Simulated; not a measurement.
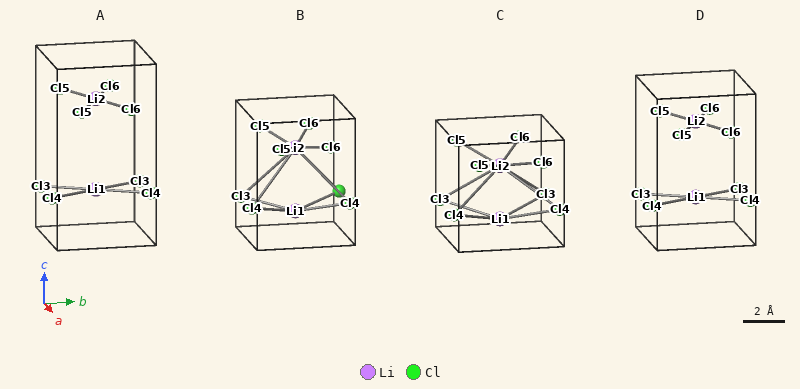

4 geometries from one relaxation of a crystal of LiCl2 (built on the random type) (coarse preliminary run), in shuffled order. Style: ball-and-stick. Shown: the cell of the calculation, slightly off an axis.

Case: random cell with space group P4_2mc (No. 105).

Method: DFT PBE, scalar-relativistic, plane waves, PAW. (plane-wave cutoff 420 eV; k-point mesh 4 × 4 × 4; occupations gaussian; smearing width 0.1 eV; no spin polarisation; cell and atoms relaxed; force threshold 0.04 eV/Å; at most 70 steps)

> Order the frames from highest to lowest energy.

C, B, D, A. They are steps 0, 4, 10, 17, at +4.151 eV per cell of the calculation, +0.556 eV per cell of the calculation, +0.121 eV per cell of the calculation relative to the last. The largest moves relative to the cell, 0.85 Å, are those of Li1 and Li2. Li2 goes along +c. Largest moves by element: Li 0.85 Å, Cl 0.50 Å. Cell: a = b 5.356 → 5.017 Å (−6.3 %), c 5.453 → 9.265 Å (+69.9 %). Volume +49.1 %. Some distances before and after: Li1–Cl5 3.707 → 5.420 Å, Cl3–Cl4 3.246 → 2.513 Å, Li1–Cl3 3.219 → 2.806 Å, Cl3–Cl4 (another image) 2.110 → 2.505 Å. The space group (tolerance 0.01 Å) goes from P4_2mc (No. 105) to P4_2/mmc (No. 131). After 15 accepted moves (17 points after the start) the energy has fallen by 4.151 eV per cell of the calculation. Largest force component: 4 eV/Å at the start, 0.0025 eV/Å at the end. Pressure: 4.72 GPa at the start and 0.10 GPa at the end. At 2 points the geometry stayed and the basis and grid were re-selected for the new cell (energy shift of 89.1 meV per cell of the calculation at most each time). The run took 2.8 min on 1 thread of AMD EPYC 7R43 64-Core Processor (Zen 3), on a shared host, peak memory 0.44 GiB.
